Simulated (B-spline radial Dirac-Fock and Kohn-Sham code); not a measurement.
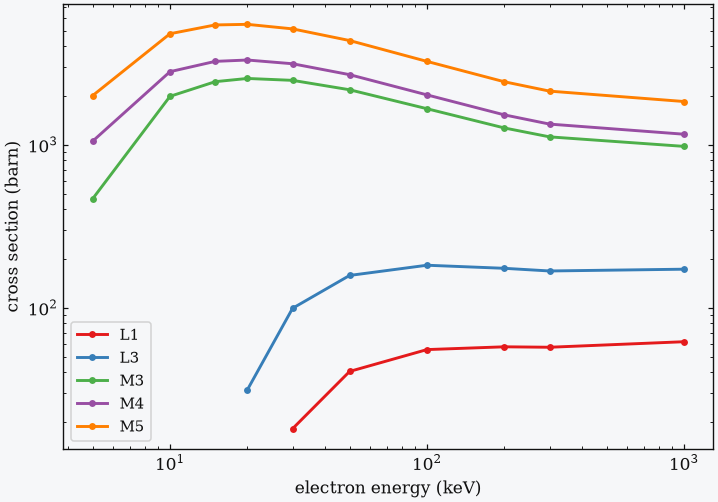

Inner-shell ionisation cross sections by electron impact. System: atomic Th. Computed with a B-spline radial atomic code: the relativistic binary-encounter-Bethe model (direct ionisation alone). The model is low by up to a factor of two for deep shells of heavy atoms.

### Which of the subshells shown has the largest cross section?

M5 (3d5/2): 5470 b near 20 keV.
